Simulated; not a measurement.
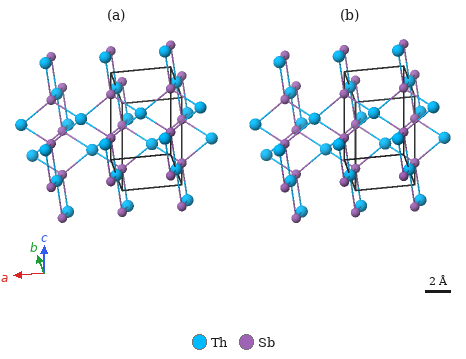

The structure of a crystal of ThSb (built on the PtS type) (coarse preliminary run) before (left) and after (right) a relaxation, at one scale.

The picture is a ball-and-stick view of the cell of the calculation, repeated 2 × 1 × 1 with one cell outlined, seen from a free direction.

Case: volume 49.058 Å^3/atom.

All numbers below come from DFT PBEsol, scalar-relativistic, plane waves, PAW. Settings: plane-wave cutoff 420 eV; k-point mesh 4 × 4 × 4; occupations gaussian; smearing width 0.05 eV; no spin polarisation; cell relaxed at fixed volume; force threshold 0.04 eV/Å; at most 40 steps.

> Describe what moved and what it gained.

Over 1 accepted move (2 points after the start) the energy falls by 2.0 meV per atom. All forces vanish by symmetry, so only the cell relaxes. The pressure goes from −5.11 to −5.22 GPa. The SCF was repeated once at an unchanged geometry on a basis and grid sized afresh for the cell, which shifted the energy by less than 0.05 meV per atom at most. No atom moves by more than 0.005 Å relative to the cell. The drawn cell changes at constant volume: a = b 4.896 → 4.864 Å (−0.7 %), c 8.186 → 8.295 Å (+1.3 %). Some distances before and after: Sb–Th 3.191 → 3.196 Å. The space group stays P4_2/mmc (No. 131). Cost: 15 s on 4 threads of Arm Neoverse N1, with other jobs on the host, peak memory 0.6 GiB.
